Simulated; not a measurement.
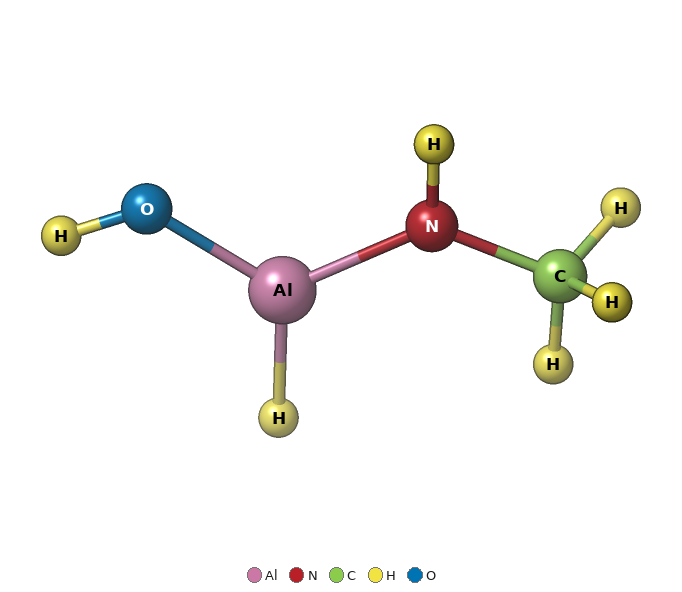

Distant atoms are faded towards the background colour. Computed geometry: PBE0-D4/def2-TZVP optimisation.

List the symmetry elements and name the point group.

It has 1 mirror plane, so the point group is Cs. The group has 2 operations. The geometry is achiral, and symmetry allows a dipole moment.

Cost: a run of the PBE0-D4/def2-TZVP calculation behind this (10 atoms in its input) took 1.9 min (wall time) on 4 threads of Intel Xeon at 2.5 GHz. The host was shared with other jobs. The program was a development build.
